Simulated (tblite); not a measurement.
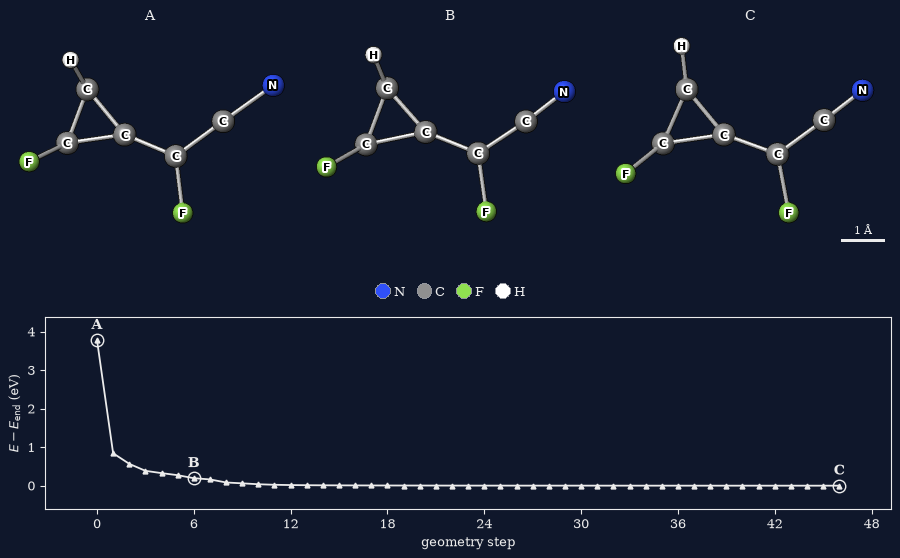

Frames of a relaxation of C5HF2N (charge −1, multiplicity 2), marked on the history of the run. Style: ball-and-stick. Shown face on.

These are results of GFN2-xTB geometry optimisation, gas phase (tblite 0.8.0), not measurements. 

**Describe the path.**

The largest move after the best rigid fit is that of the H atom, 0.47 Å. Largest moves by element: H 0.47 Å, F 0.29 Å, N 0.28 Å, C 0.22 Å. Among the contacts that change: C–N 1.472 → 1.162 Å, C–F 1.341 → 1.441 Å, C–C 1.390 → 1.483 Å, C–C 1.352 → 1.430 Å. Among the angles between lasting bonds that change: C–C–H 122.4° → 150.8°, C–C–H 130.9° → 144.5°, C–C–C 60.7° → 56.2°. Over 46 geometry steps the energy falls by 3.782 eV. Cost: 0.18 s on 1 thread of Arm Neoverse V2, on a shared host. From step 0 to 6: the N atom moves most (0.26 Å), energy −3.588 eV. From step 6 to 46: the H atom moves most (0.34 Å), energy −0.194 eV.

```json
{"step": "0", "E − E(0), eV": "0.0000"}
{"step": "1", "E − E(0), eV": "-2.9401"}
{"step": "2", "E − E(0), eV": "-3.2147"}
{"step": "3", "E − E(0), eV": "-3.3966"}
{"step": "4", "E − E(0), eV": "-3.4558"}
{"step": "5", "E − E(0), eV": "-3.5095"}
{"step": "6", "E − E(0), eV": "-3.5879"}
{"step": "7", "E − E(0), eV": "-3.6193"}
{"step": "8", "E − E(0), eV": "-3.6990"}
{"step": "9", "E − E(0), eV": "-3.7212"}
{"step": "10", "E − E(0), eV": "-3.7447"}
{"step": "12", "E − E(0), eV": "-3.7660"}
{"step": "14", "E − E(0), eV": "-3.7724"}
{"step": "16", "E − E(0), eV": "-3.7753"}
{"step": "18", "E − E(0), eV": "-3.7772"}
{"step": "19", "E − E(0), eV": "-3.7778"}
{"step": "21", "E − E(0), eV": "-3.7790"}
{"step": "23", "E − E(0), eV": "-3.7800"}
{"step": "25", "E − E(0), eV": "-3.7804"}
{"step": "27", "E − E(0), eV": "-3.7806"}
{"step": "29", "E − E(0), eV": "-3.7808"}
{"step": "31", "E − E(0), eV": "-3.7810"}
{"step": "33", "E − E(0), eV": "-3.7813"}
{"step": "35", "E − E(0), eV": "-3.7815"}
{"step": "37", "E − E(0), eV": "-3.7817"}
{"step": "38", "E − E(0), eV": "-3.7817"}
{"step": "40", "E − E(0), eV": "-3.7818"}
{"step": "42", "E − E(0), eV": "-3.7818"}
{"step": "44", "E − E(0), eV": "-3.7818"}
{"step": "46", "E − E(0), eV": "-3.7818"}
```
